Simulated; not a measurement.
C2FO (SMILES [C]=C([O-])F) (charge −1, triplet)

Input

```
crystal:
  periodic: [false, false, false]
  atoms:
    - {symbol: C, position_ang: [-0.429440, 1.729470, -1.921770]}
    - {symbol: C, position_ang: [-0.407992, 2.592854, -0.794329]}
    - {symbol: F, position_ang: [-1.369501, 0.607440, -1.772025]}
    - {symbol: O, position_ang: [0.161467, 1.714179, -2.988542]}
basis:
  gaussian:
    orbitals: def2-TZVPD
total_charge: -1
magnetization:
  spin_polarized: true
  initial_magnetization: 2
hamiltonian:
  xc: {name: PBE0}
output:
  forces: true
  orbitals: {seedname: orbitals}
```

Run with:

```sh
dft run input.yaml --threads 1 --pin off --max-ram 2610MiB --events-out events.jsonl --progress --plain --runs-dir runs
```

Geometry: B3LYP-D3(BJ)/def2-SVPD.

Level of theory: isolated molecule in a Gaussian basis; Kohn-Sham density functional theory, functional PBE0.

**What will maps of the electron density, electron localisation function and spin density show?**

C–O (1.22 Å): ρ at the midpoint is about 3.3 e/Å³; the ELF peaks at about 0.85 between the atoms (a multiple bond).
C–C (1.42 Å): the density is about 2.1 e/Å³ at the midpoint; the ELF peaks at about 0.95 between the atoms (localised, covalent bonding).
C–F (1.47 Å): the density is about 1.6 e/Å³ at the midpoint, with its minimum of 1.4 e/Å³ about 0.6 Å from C; the ELF peaks at about 0.80 between the atoms; a shared but strongly polarised pair.
The unpaired spin (2 electrons) lies mostly on C2 (about 1.4), C1 (about 0.3) and O4 (about 0.3), in electrons by Hirshfeld's partition.

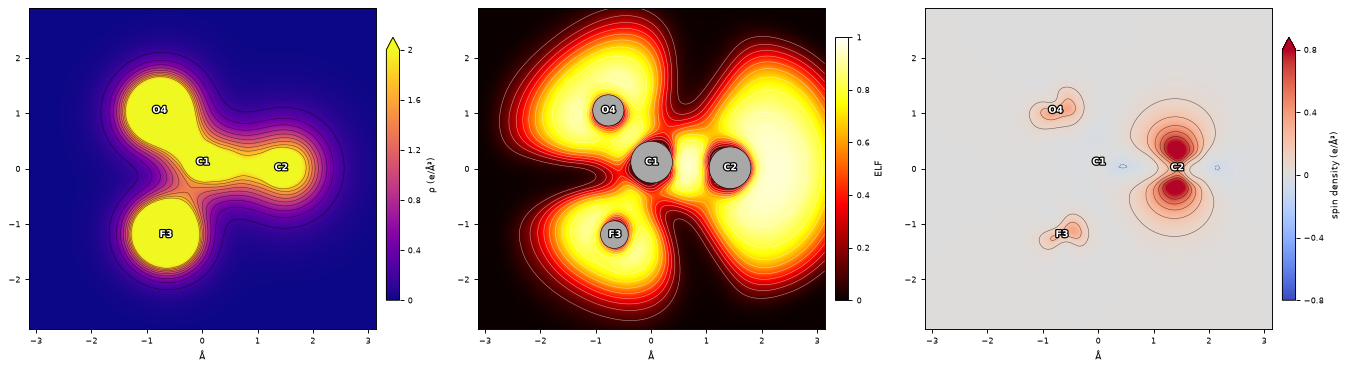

Computed electron density, electron localisation function and spin density on the molecular plane, in this order. Grey discs cover the atomic cores in the ELF map. 

Time and hardware: the run behind this (4 atoms in its input) took 9.9 s of wall time on one thread of Intel Xeon at 2.5 GHz (Skylake/Cascade Lake). The host was shared, so the time is rough. The program was a development build.
